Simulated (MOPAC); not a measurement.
# C₂H₄AlN: polarizability calculation

C₂H₄AlN, SMILES N=C=[CH][AlH2], computed with MNDOD, closed shell (MOPAC 23.2.5).

The geometry comes from this level: GFN2-xTB.

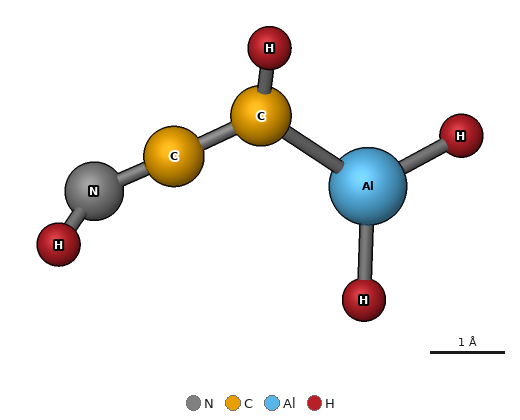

*The input geometry (ball-and-stick view, seen at a tilt). Sticks mark near contacts.*

Bond lengths as drawn: Al–C 1.96 Å, Al–H 1.55 Å, C–C 1.30 Å, C–H 1.08 Å, C–N 1.21 Å and H–N 1.01 Å.

Key numbers:

```json
{"quantity": "outcome", "value": "converged"}
{"quantity": "heat of formation", "value": "67.09 kcal/mol"}
{"quantity": "basis functions", "value": "25"}
{"quantity": "HOMO", "value": "−9.49 eV"}
{"quantity": "LUMO", "value": "−0.14 eV"}
{"quantity": "dipole moment", "value": "1.99 D"}
{"quantity": "hardware", "value": "1 thread of Intel Xeon (Granite Rapids), 64 GiB of memory available, shared host"}
{"quantity": "peak memory", "value": "0.11 GiB"}
```

Remarks:

MOPAC's energies along a path are heats of formation.

Input file (input.mop):
```
MNDOD 1SCF STATIC AUX(PRECISION=6) THREADS=1


N      0.415860 +1     1.931650 +1    -0.986130 +1
C      0.486170 +1     1.067720 +1    -0.141220 +1
C      0.633840 +1     0.001540 +1     0.594580 +1
Al    -0.555520 +1    -1.494660 +1     0.166480 +1
H     -0.197010 +1     2.728490 +1    -0.963880 +1
H      1.368570 +1     0.008500 +1     1.392730 +1
H     -1.948210 +1    -1.262290 +1    -0.477090 +1
H     -0.203700 +1    -2.980960 +1     0.414530 +1
```

Run as:
```bash
mopac input.mop
```

Output:
```
MOPAC v23.2.5
MNDOD CALCULATION RESULTS

 *  MNDOD      - The MNDOD Hamiltonian to be used
 *  STATIC     - CALCULATE STATIC FIELD POLARIZABILITIES
 *  1SCF       - DO 1 SCF AND THEN STOP
 *  THREADS=1  - MULTI-THREADING NOT USED
 *  AUX        - OUTPUT AUXILIARY INFORMATION
MNDOD 1SCF STATIC AUX(PRECISION=6) THREADS=1

   ATOM   CHEMICAL          X               Y               Z
  NUMBER   SYMBOL      (ANGSTROMS)     (ANGSTROMS)     (ANGSTROMS)

     1       N          0.41586000  *   1.93165000  *  -0.98613000  *
     2       C          0.48617000  *   1.06772000  *  -0.14122000  *
     3       C          0.63384000  *   0.00154000  *   0.59458000  *
     4      Al         -0.55552000  *  -1.49466000  *   0.16648000  *
     5       H         -0.19701000  *   2.72849000  *  -0.96388000  *
     6       H          1.36857000  *   0.00850000  *   1.39273000  *
     7       H         -1.94821000  *  -1.26229000  *  -0.47709000  *
     8       H         -0.20370000  *  -2.98096000  *   0.41453000  *

          CARTESIAN COORDINATES

    NO.       ATOM           X           Y           Z

     1         N          0.4159      1.9317     -0.9861
     2         C          0.4862      1.0677     -0.1412
     3         C          0.6338      0.0015      0.5946
     4        Al         -0.5555     -1.4947      0.1665
     5         H         -0.1970      2.7285     -0.9639
     6         H          1.3686      0.0085      1.3927
     7         H         -1.9482     -1.2623     -0.4771
     8         H         -0.2037     -2.9810      0.4145

           Empirical Formula: C2 H4 N Al  =     8 atoms

      MOLECULAR POINT GROUP   :   C1

      RHF CALCULATION, NO. OF DOUBLY OCCUPIED LEVELS = 10

 -------------------------------------------------------------------------------
 MNDOD 1SCF STATIC AUX(PRECISION=6) THREADS=1

     1SCF WAS SPECIFIED, SO BFGS WAS NOT USED
     SCF FIELD WAS ACHIEVED

                              MNDOD CALCULATION

          FINAL HEAT OF FORMATION =         67.09103 KCAL/MOL =     280.70888 KJ/MOL

          COSMO AREA              =        119.02 SQUARE ANGSTROMS
          COSMO VOLUME            =        105.49 CUBIC ANGSTROMS

          IONIZATION POTENTIAL    =          9.491479 EV
          HOMO LUMO ENERGIES (EV) =         -9.491 -0.137
          NO. OF FILLED LEVELS    =         10
          MOLECULAR WEIGHT        =         69.0418         POINT GROUP:  C1

          MOLECULAR DIMENSIONS (Angstroms)

            Atom       Atom       Distance
            H     8    H     5     5.87349
            H     7    H     6     3.93341
            H     6    N     1     1.05494

          SCF CALCULATIONS        =          1

          WALL-CLOCK TIME         =      0.008 SECONDS
          COMPUTATION TIME        =      0.005 SECONDS

   ATOM   CHEMICAL          X               Y               Z
  NUMBER   SYMBOL      (ANGSTROMS)     (ANGSTROMS)     (ANGSTROMS)

     1       N          0.41586000  *   1.93165000  *  -0.98613000  *
     2       C          0.48617000  *   1.06772000  *  -0.14122000  *
     3       C          0.63384000  *   0.00154000  *   0.59458000  *
     4      Al         -0.55552000  *  -1.49466000  *   0.16648000  *
     5       H         -0.19701000  *   2.72849000  *  -0.96388000  *
     6       H          1.36857000  *   0.00850000  *   1.39273000  *
     7       H         -1.94821000  *  -1.26229000  *  -0.47709000  *
     8       H         -0.20370000  *  -2.98096000  *   0.41453000  *

                             CARTESIAN COORDINATES

   1    N        0.415860000     1.931650000    -0.986130000
   2    C        0.486170000     1.067720000    -0.141220000
   3    C        0.633840000     0.001540000     0.594580000
   4   Al       -0.555520000    -1.494660000     0.166480000
   5    H       -0.197010000     2.728490000    -0.963880000
   6    H        1.368570000     0.008500000     1.392730000
   7    H       -1.948210000    -1.262290000    -0.477090000
   8    H       -0.203700000    -2.980960000     0.414530000

           Empirical Formula: C2 H4 N Al  =     8 atoms

      MOLECULAR POINT GROUP   :   C1

                  EIGENVALUES
 -39.69119 -31.63553 -20.82819 -16.66915 -14.97734 -14.20583 -13.35969 -11.69113
 -11.23420  -9.49148  -0.13733   0.92689   1.08183   2.27331   3.00552   3.26872
   3.79510   5.01375   5.98755   7.45717  12.94401  13.31890  13.39961  14.56825
  14.91367

              NET ATOMIC CHARGES AND DIPOLE CONTRIBUTIONS

  ATOM NO.   TYPE          CHARGE      No. of ELECS.   s-Pop       p-Pop       d-Pop
    1          N          -0.243307        5.2433     1.63499     3.60832
    2          C           0.136200        3.8638     1.21293     2.65087
    3          C          -0.390326        4.3903     1.24583     3.14449
    4         Al           0.793642        2.2064     0.84074     1.19876     0.16686
    5          H           0.171708        0.8283     0.82829
    6          H           0.098829        0.9012     0.90117
    7          H          -0.288094        1.2881     1.28809
    8          H          -0.278653        1.2787     1.27865
 DIPOLE           X         Y         Z       TOTAL
 POINT-CHG.    -0.018     0.731     0.551     0.916
 HYBRID        -0.188     0.819     0.677     1.079
 SUM           -0.206     1.550     1.228     1.988

          ATOMIC ORBITAL ELECTRON POPULATIONS

     Atom    s        px        py        pz      x^2-y^2     xz        z^2       yz        xy
    1  N   1.63499   1.26798   1.07516   1.26518
    2  C   1.21293   0.87966   0.90093   0.87028
    3  C   1.24583   1.10637   1.03169   1.00644
    4 Al   0.84074   0.48693   0.57560   0.13623   0.06247   0.02174   0.01638   0.02318   0.04309
    5  H   0.82829
    6  H   0.90117
    7  H   1.28809
    8  H   1.27865

    THE F-F METHOD IS PERFORMED USING BOTH AN ENERGY
    AND DIPOLE MOMENT EXPANSION.  THESE RESULTS ARE
    LISTED BELOW AS "H.o.F." AND "Dipole", RESPECTIVELY.

          MOLECULAR WEIGHT =   69.04

          ROTATIONAL CONSTANTS IN CM(-1)

          A =    0.73538496   B =    0.09991732   C =    0.08925194

           PRINCIPAL MOMENTS OF INERTIA IN UNITS OF 10**(-40)*GRAM-CM**2

          A =       38.0671   B =      280.1716   C =      313.6514

 ROTATION MATRIX FOR ORIENTATION OF MOLECULE:

         0.277981   -0.698761   -0.659135
         0.927791    0.017540    0.372688
        -0.248859   -0.715140    0.653180

          CARTESIAN COORDINATES

    NO.       ATOM         X         Y         Z

     1         N        2.1534    0.4461   -0.1231
     2         C        1.1612   -0.2224    0.0604
     3         C        0.0299   -0.8705    0.0463
     4        Al       -1.5823    0.2405   -0.0069
     5         H        2.7168    0.8724    0.5923
     6         H        0.0420   -1.9546    0.0860
     7         H       -1.5937    1.6780    0.5773
     8         H       -2.9252   -0.2088   -0.6308

 ENERGY OF "REORIENTED" SYSTEM WITHOUT FIELD:       67.09103 Kcal/mol

 APPLIED ELECTRIC FIELD MAGNITUDE:         0.10284 VOLTS PER ANGSTROM
    Step  1 of 36 done (+X)
    Step  2 of 36 done (-X)
    Step  3 of 36 done (+2X)
    Step  4 of 36 done (-2X)
    Step  5 of 36 done (+Y)
    Step  6 of 36 done (-Y)
    Step  7 of 36 done (+2Y)
    Step  8 of 36 done (-2Y)
    Step  9 of 36 done (+Y+X)

                     H.o.F.         Dipole

     X             -0.454567      -0.454674
     Y              0.292530       0.292566
     X             -0.599219      -0.599224

 MAGNITUDE:         0.807011       0.807089  (A.U.)
                    2.051067       2.051264  (DEBYE)

 Polarizability Tensor from Heat of Formation:

                     1          2          3
 ------------------------------------------
          1  75.227253
          2  15.503926  36.828948
          3   2.780713   2.794819  15.371865

    ROOT NO.    1           2           3

            15.00116    31.52848    80.89843

         1  -0.01606    -0.33842    -0.94086
         2  -0.11576     0.93528    -0.33444
         3   0.99315     0.10354    -0.05419

 Polarizability Tensor from Dipole Moment:

                     1          2          3
 ------------------------------------------
          1  75.135267
          2  15.488745  36.810510
          3   2.801971   2.782307  15.362358

    ROOT NO.    1           2           3

            14.99362    31.50743    80.80708

         1  -0.01671    -0.33864    -0.94077
         2  -0.11481     0.93533    -0.33464
         3   0.99325     0.10242    -0.05451

 Average Polarizability from:     H.o.F         Dipole
                               42.476022      42.436045  A.U.
                                6.294097       6.288173  ANG.**3
                            1.258785D-23   1.257601D-23  ESU

 *                    *
 * JOB ENDED NORMALLY *
 *                    *

 TOTAL JOB TIME:             0.04 SECONDS

 == MOPAC DONE ==
```

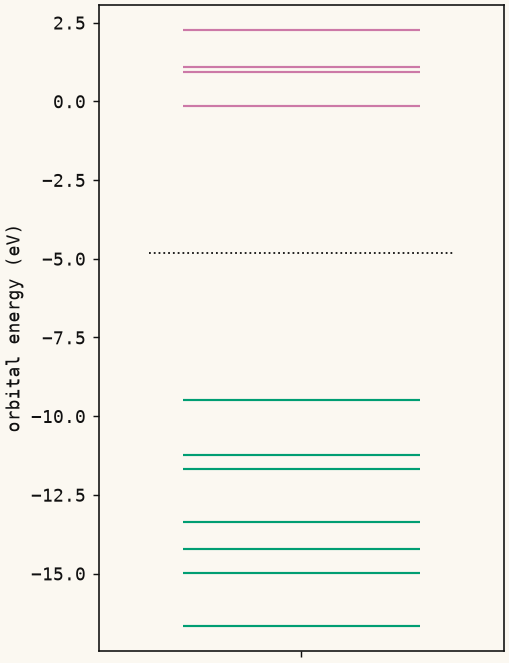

*Orbital energies near the frontier; the dotted line parts filled from empty levels, and levels within 0.02 eV of each other stand side by side.*

Highest filled −9.49 eV, lowest empty −0.14 eV, 9.35 eV apart.
